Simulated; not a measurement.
Run report: MgSiH$_{4}$ClOF, geometry relaxation (part 1 of 2)

- system: MgSiH$_{4}$ClOF
- method: RKS PBE0/6-31G*

It belongs to a series of runs on one base structure; here: end point A relaxed. Figures and captions count atoms from 1; the log counts them from 0 in places.

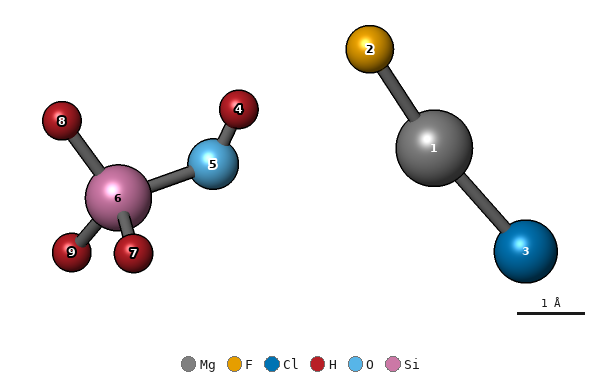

The starting structure (ball-and-stick view, seen at a tilt; atoms are numbered from 1 in the order of the input). Sticks mark near contacts.

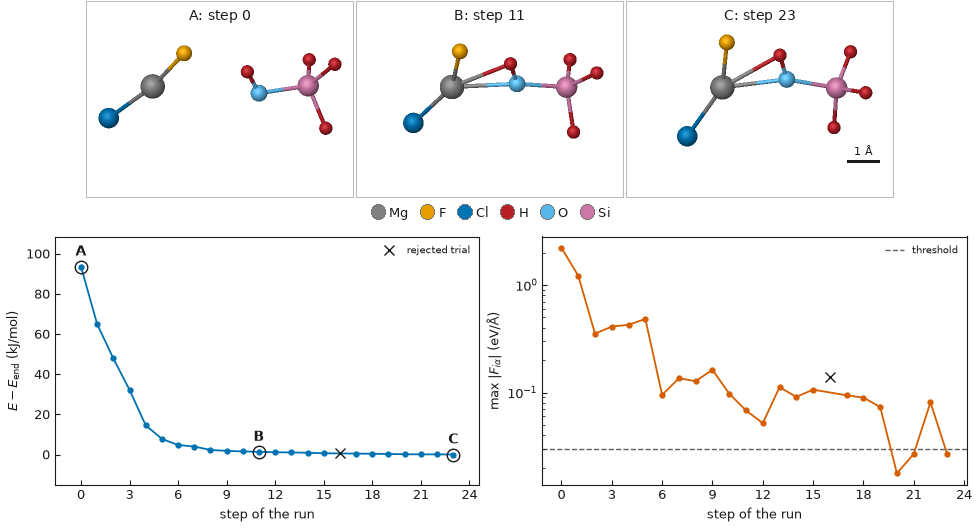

Frames of the relaxation (ball-and-stick view, seen at an oblique angle) above the curves, on which the letters mark them (the first geometry is step 0 here and step 1 in the log).

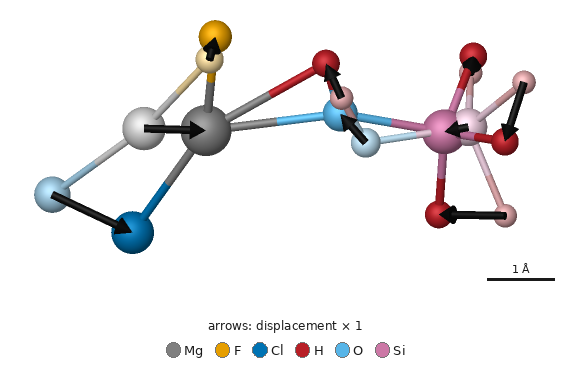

Start (faint) and end (solid) with the displacements as black arrows, at true length (ball-and-stick view, seen at an oblique angle). The two geometries are laid on each other by the best rigid fit. The atom that moves furthest after the best rigid fit is Cl3 (1.36 Å). Largest moves by element: Cl 1.36 Å, H 1.12 Å, Mg 0.94 Å, O 0.58 Å, F 0.39 Å, Si 0.37 Å. Distances before and after: Mg1–O5 3.361 → 2.046 Å, Mg1–H4 3.086 → 2.165 Å, Mg1–F2 1.903 → 1.789 Å, Mg1–Cl3 2.179 → 2.209 Å. New bonds form: Mg1–O5 (3.36 → 2.05 Å). Among the angles that change: F2–Mg1–Cl3 171.4° → 154.3°, H4–O5–Si6 117.3° → 121.6°, H7–Si6–H9 108.5° → 111.3°. The energy falls by 93.6 kJ/mol in 23 geometry steps. Largest force component: 2.2 eV/Å at the start, 0.027 eV/Å at the end. The line search rejected the trial step at point 16 (counted from 0) and went back. (Atoms are counted from 1 in the order of the input.)

These pictures come from the run below.

### The input
```yaml
crystal:
  periodic: [false, false, false]
  atoms:
    - { symbol: Mg, position_ang: [-2.483895, -0.970436, -1.396577] }
    - { symbol: F, position_ang: [-2.012045, -1.750412, 0.273337] }
    - { symbol: Cl, position_ang: [-3.328046, -0.174684, -3.241057] }
    - { symbol: H, position_ang: [-0.102862, -0.75621, 0.554665] }
    - { symbol: O, position_ang: [0.474986, -0.206958, 0.002871] }
    - { symbol: Si, position_ang: [1.596247, 0.745871, 0.784017] }
    - { symbol: H, position_ang: [1.039346, 2.075381, 1.170257] }
    - { symbol: H, position_ang: [2.100637, 0.076375, 2.017353] }
    - { symbol: H, position_ang: [2.715632, 0.961173, -0.164767] }
basis:
  gaussian: { orbitals: "6-31G*" }
hamiltonian:
  xc: pbe0
relax:
  f_tol: 0.03
  max_steps: 50
```

Command:
```bash
dft run input.yaml --threads 2 --pin off --max-ram 3072MiB --backend cpu --events-out ev --progress --plain --runs-dir out
```

### Output
```
The last accepted step is kept in [file] (removed where the run ends without a failure and the disk answers)
Engine: dft, x86_64-unknown-linux-gnu
Functional definition: PBE0
  parameter a = 0.25
  parameter kappa = 0.804
  parameter beta = 0.06672455060314922
  exchange = (1 - a)*pbe_x(kappa = kappa, mu = beta*pi^2/3) + a*exact_x
  correlation = pbe_c(beta = beta)
924 factors; integrals over basis functions are off by at most 6.1e-4 eV
mean field evaluation 1: about -30655.3282 eV, gradient 5.9e1 eV
mean field evaluation 2: about -30642.1261 eV, gradient 1.1e2 eV
mean field evaluation 4: about -30661.5294 eV, gradient 5.0e0 eV
mean field evaluation 8: about -30661.6016 eV, gradient 5.3e-2 eV
mean field -30661.60165155 eV, -1126.7930775145 hartree, gradient 5.6e-6 eV, S^2 0.000000; 0 other end points of the search recorded, 0 dependent functions left out
the calculation of the forces begins
reference -30661.60169805 eV, -1126.7930792233 hartree; 32, 32 occupied and 63, 63 virtual orbitals, 924 factors
relax step   1: F+E_penalty+E_count = -30661.60165155 eV  Δ(F+E_penalty+E_count) = +0.000e0 eV  max|allowed force component| = 2.218e0 eV/Å  Δτ_max = 0.0000 Å  (25 SCF iters, accepted)
these checks for a lower state are left out or cut short: starts, cluster_reference, orbital_swaps, neighbouring_geometries, increment
924 factors; integrals over basis functions are off by at most 6.0e-4 eV
mean field evaluation 16: about -30661.8122 eV, gradient 3.7e0 eV
mean field -30661.89876322 eV, -1126.8039961669 hartree, gradient 1.9e-5 eV, S^2 0.000000; 0 other end points of the search recorded, 0 dependent functions left out
[... from here on the field's lines of each further geometry are left out, up to the last ...]
relax step   2: F+E_penalty+E_count = -30661.89876322 eV  Δ(F+E_penalty+E_count) = -2.971e-1 eV  max|allowed force component| = 1.217e0 eV/Å  Δτ_max = 0.1952 Å  (28 SCF iters, accepted)
relax step   3: F+E_penalty+E_count = -30662.07572632 eV  Δ(F+E_penalty+E_count) = -1.770e-1 eV  max|allowed force component| = 3.524e-1 eV/Å  Δτ_max = 0.1981 Å  (28 SCF iters, accepted)
relax step   4: F+E_penalty+E_count = -30662.23783164 eV  Δ(F+E_penalty+E_count) = -1.621e-1 eV  max|allowed force component| = 4.112e-1 eV/Å  Δτ_max = 0.1975 Å  (28 SCF iters, accepted)
relax step   5: F+E_penalty+E_count = -30662.42087063 eV  Δ(F+E_penalty+E_count) = -1.830e-1 eV  max|allowed force component| = 4.261e-1 eV/Å  Δτ_max = 0.1949 Å  (28 SCF iters, accepted)
relax step   6: F+E_penalty+E_count = -30662.49108993 eV  Δ(F+E_penalty+E_count) = -7.022e-2 eV  max|allowed force component| = 4.833e-1 eV/Å  Δτ_max = 0.1948 Å  (28 SCF iters, accepted)
relax step   7: F+E_penalty+E_count = -30662.52247824 eV  Δ(F+E_penalty+E_count) = -3.139e-2 eV  max|allowed force component| = 9.514e-2 eV/Å  Δτ_max = 0.0905 Å  (27 SCF iters, accepted)
relax step   8: F+E_penalty+E_count = -30662.53039717 eV  Δ(F+E_penalty+E_count) = -7.919e-3 eV  max|allowed force component| = 1.359e-1 eV/Å  Δτ_max = 0.0468 Å  (29 SCF iters, accepted)
relax step   9: F+E_penalty+E_count = -30662.54812913 eV  Δ(F+E_penalty+E_count) = -1.773e-2 eV  max|allowed force component| = 1.276e-1 eV/Å  Δτ_max = 0.1996 Å  (28 SCF iters, accepted)
relax step  10: F+E_penalty+E_count = -30662.55278462 eV  Δ(F+E_penalty+E_count) = -4.655e-3 eV  max|allowed force component| = 1.628e-1 eV/Å  Δτ_max = 0.1783 Å  (28 SCF iters, accepted)
relax step  11: F+E_penalty+E_count = -30662.55556484 eV  Δ(F+E_penalty+E_count) = -2.780e-3 eV  max|allowed force component| = 9.771e-2 eV/Å  Δτ_max = 0.0177 Å  (29 SCF iters, accepted)
relax step  12: F+E_penalty+E_count = -30662.55796601 eV  Δ(F+E_penalty+E_count) = -2.401e-3 eV  max|allowed force component| = 6.821e-2 eV/Å  Δτ_max = 0.0693 Å  (28 SCF iters, accepted)
relax step  13: F+E_penalty+E_count = -30662.55986499 eV  Δ(F+E_penalty+E_count) = -1.899e-3 eV  max|allowed force component| = 5.193e-2 eV/Å  Δτ_max = 0.0727 Å  (28 SCF iters, accepted)
relax step  14: F+E_penalty+E_count = -30662.56097576 eV  Δ(F+E_penalty+E_count) = -1.111e-3 eV  max|allowed force component| = 1.122e-1 eV/Å  Δτ_max = 0.0958 Å  (28 SCF iters, accepted)
relax step  15: F+E_penalty+E_count = -30662.56241604 eV  Δ(F+E_penalty+E_count) = -1.440e-3 eV  max|allowed force component| = 9.118e-2 eV/Å  Δτ_max = 0.0332 Å  (29 SCF iters, accepted)
relax step  16: F+E_penalty+E_count = -30662.56511759 eV  Δ(F+E_penalty+E_count) = -2.702e-3 eV  max|allowed force component| = 1.064e-1 eV/Å  Δτ_max = 0.0743 Å  (28 SCF iters, accepted)
relax step  17: F+E_penalty+E_count = -30662.56505676 eV  Δ(F+E_penalty+E_count) = +6.082e-5 eV  max|allowed force component| = 1.394e-1 eV/Å  Δτ_max = 0.1515 Å  (27 SCF iters, rejected (line search))
relax step  18: F+E_penalty+E_count = -30662.56696231 eV  Δ(F+E_penalty+E_count) = -1.845e-3 eV  max|allowed force component| = 9.430e-2 eV/Å  Δτ_max = 0.0757 Å  (28 SCF iters, accepted)
relax step  19: F+E_penalty+E_count = -30662.56769636 eV  Δ(F+E_penalty+E_count) = -7.340e-4 eV  max|allowed force component| = 8.979e-2 eV/Å  Δτ_max = 0.0974 Å  (28 SCF iters, accepted)
relax step  20: F+E_penalty+E_count = -30662.56881573 eV  Δ(F+E_penalty+E_count) = -1.119e-3 eV  max|allowed force component| = 7.352e-2 eV/Å  Δτ_max = 0.0176 Å  (23 SCF iters, accepted)
relax step  21: F+E_penalty+E_count = -30662.57013849 eV  Δ(F+E_penalty+E_count) = -1.323e-3 eV  max|allowed force component| = 1.776e-2 eV/Å  Δτ_max = 0.0451 Å  (28 SCF iters, accepted)
relax step  22: F+E_penalty+E_count = -30662.57084776 eV  Δ(F+E_penalty+E_count) = -7.093e-4 eV  max|allowed force component| = 2.685e-2 eV/Å  Δτ_max = 0.0567 Å  (28 SCF iters, accepted)
relax step  23: F+E_penalty+E_count = -30662.57085175 eV  Δ(F+E_penalty+E_count) = -3.997e-6 eV  max|allowed force component| = 8.098e-2 eV/Å  Δτ_max = 0.1086 Å  (28 SCF iters, accepted)
the calculation of the forces begins
reference -30662.57161388 eV, -1126.8287229725 hartree; 32, 32 occupied and 63, 63 virtual orbitals, 924 factors
relax step  24: F+E_penalty+E_count = -30662.57157032 eV  Δ(F+E_penalty+E_count) = -7.186e-4 eV  max|allowed force component| = 2.667e-2 eV/Å  Δτ_max = 0.0250 Å  (29 SCF iters, accepted)
924 factors; integrals over basis functions are off by at most 5.4e-4 eV
mean field -30662.57157032 eV, -1126.8287213717 hartree, gradient 9.8e-6 eV, S^2 0.000000; 1 other end points of the search recorded, 0 dependent functions left out
the calculation of the forces begins
reference -30662.57161388 eV, -1126.8287229725 hartree; 32, 32 occupied and 63, 63 virtual orbitals, 924 factors
Total energy: -30662.57161388 eV, -1126.8287229725 hartree
Atom 0 at    -1.642212    -0.775765    -1.010056 Å, force     0.006096     0.002593    -0.000719 eV/Å
Atom 1 at    -2.106934    -1.573437     0.522162 Å, force     0.000204    -0.001873    -0.000320 eV/Å
Atom 2 at    -1.927557    -0.208322    -3.125798 Å, force     0.000022    -0.003351     0.005789 eV/Å
Atom 3 at    -0.566655    -0.736901     0.868829 Å, force     0.003708     0.004265     0.011893 eV/Å
Atom 4 at    -0.076065    -0.216844     0.182479 Å, force    -0.009381     0.003793    -0.022163 eV/Å
Atom 5 at     1.298538     0.691023     0.572409 Å, force     0.026666     0.007475     0.010949 eV/Å
Atom 6 at     0.934010     1.772844     1.524091 Å, force     0.007056    -0.023653    -0.015564 eV/Å
Atom 7 at     2.319985    -0.198901     1.183635 Å, force    -0.026463     0.019054    -0.013501 eV/Å
Atom 8 at     1.766890     1.246402    -0.717654 Å, force    -0.007908    -0.008303     0.023636 eV/Å
Dipole moment:     0.712943     0.227185     0.699557 e Å
```

### Trajectory as extended XYZ (Å, eV, eV/Å), 24 frames, from step=1 to step=24
```
9
Properties=species:S:1:pos:R:3:forces:R:3 step=1 energy=-30661.60165
Mg   -2.4839   -0.9704   -1.3966    0.8523  -0.9106   2.2176
F    -2.0120   -1.7504    0.2733   -0.3512   1.0808  -1.9811
Cl   -3.3280   -0.1747   -3.2411   -0.0272   0.0240  -0.0773
H    -0.1029   -0.7562    0.5547   -0.2012  -0.1040  -0.0532
O     0.4750   -0.2070    0.0029   -0.2510  -0.0694  -0.0978
Si    1.5962    0.7459    0.7840   -0.0318  -0.0014  -0.0023
H     1.0393    2.0754    1.1703   -0.0113  -0.0221   0.0145
H     2.1006    0.0764    2.0174    0.0008  -0.0031   0.0014
H     2.7156    0.9612   -0.1648    0.0208   0.0058  -0.0218
9
Properties=species:S:1:pos:R:3:forces:R:3 step=2 energy=-30661.89876
Mg   -2.3172   -0.9230   -1.3067    0.6773  -0.3656   1.2173
F    -1.8586   -1.6586    0.3001   -0.2345   0.5257  -0.9930
Cl   -3.2104   -0.1622   -3.1550    0.0070  -0.0196   0.0121
H    -0.1975   -0.7736    0.5180   -0.3195  -0.2296   0.0208
O     0.3746   -0.2151   -0.0319   -0.0159   0.1281  -0.1651
Si    1.5245    0.7118    0.7464    0.0164   0.0915  -0.0049
H     0.9921    2.0455    1.1536   -0.0347  -0.0345  -0.0095
H     2.0441    0.0432    1.9756   -0.0569  -0.0621  -0.0465
H     2.6483    0.9321   -0.2000   -0.0393  -0.0339  -0.0312
9
Properties=species:S:1:pos:R:3:forces:R:3 step=3 energy=-30662.07573
Mg   -2.1468   -0.8669   -1.2226    0.3524   0.2767  -0.0979
F    -1.8066   -1.6235    0.3248    0.0165  -0.1096   0.2334
Cl   -3.1139   -0.1671   -3.0739    0.0798  -0.0436   0.1100
H    -0.2667   -0.7876    0.4678   -0.1369  -0.1575   0.0920
O     0.3019   -0.2014   -0.0692   -0.1665   0.0641  -0.1984
Si    1.4742    0.6968    0.7186    0.0923   0.1415  -0.0049
H     0.9600    2.0316    1.1439   -0.0435  -0.0531  -0.0214
H     1.9951    0.0062    1.9362   -0.1139  -0.0784  -0.0825
H     2.6028    0.9120   -0.2255   -0.0802  -0.0401  -0.0302
9
Properties=species:S:1:pos:R:3:forces:R:3 step=4 energy=-30662.23783
Mg   -1.9753   -0.7871   -1.1659    0.4112   0.3394  -0.1172
F    -1.7817   -1.6312    0.3694    0.0038  -0.1659   0.2545
Cl   -3.0157   -0.1572   -3.0113    0.1307  -0.0266   0.1372
H    -0.3058   -0.8172    0.4595   -0.0528  -0.1387   0.1843
O     0.2239   -0.1901   -0.0850   -0.3646  -0.0119  -0.3415
Si    1.4290    0.6907    0.6830    0.1426   0.1681   0.1008
H     0.9281    2.0220    1.1295   -0.0402  -0.0478  -0.0540
H     1.9439   -0.0246    1.8886   -0.1264  -0.0758  -0.1148
H     2.5534    0.8946   -0.2677   -0.1042  -0.0409  -0.0493
9
Properties=species:S:1:pos:R:3:forces:R:3 step=5 energy=-30662.42087
Mg   -1.8084   -0.7056   -1.1069    0.3599   0.1744   0.1187
F    -1.7583   -1.6502    0.4116   -0.0015  -0.0538   0.0119
Cl   -2.8933   -0.1295   -2.9457    0.1350   0.0111   0.0986
H    -0.3336   -0.8522    0.4727   -0.0513  -0.1623   0.2668
O     0.1448   -0.1867   -0.0892   -0.3892  -0.0126  -0.4261
Si    1.3816    0.6893    0.6450    0.1881   0.1442   0.1605
H     0.8897    2.0172    1.1031   -0.0342  -0.0321  -0.0647
H     1.8860   -0.0581    1.8334   -0.1013  -0.0384  -0.1099
H     2.4915    0.8758   -0.3239   -0.1055  -0.0305  -0.0558
9
Properties=species:S:1:pos:R:3:forces:R:3 step=6 energy=-30662.49109
Mg   -1.6472   -0.6214   -1.0370   -0.4833  -0.1563  -0.2494
F    -1.7419   -1.6876    0.4227    0.0856   0.0449  -0.0277
Cl   -2.7663   -0.0973   -2.8759    0.1414   0.0566   0.0714
H    -0.3605   -0.8849    0.5092   -0.0155  -0.0289   0.0413
O     0.0615   -0.1863   -0.0903    0.3760   0.0837   0.2846
Si    1.3383    0.6886    0.6096    0.0948   0.0689   0.0581
H     0.8582    2.0175    1.0636   -0.0501  -0.0037  -0.0397
H     1.8308   -0.0848    1.7804   -0.0649  -0.0241  -0.0642
H     2.4272    0.8562   -0.3821   -0.0839  -0.0411  -0.0744
```

Run time: the PBE0/6-31G* relaxation behind this (9 atoms in its input) took 1.8 min on 2 threads of Intel Xeon Platinum 8259CL (Skylake/Cascade Lake), with a peak memory of 0.23 GiB. The host was shared, and the program was a development build.
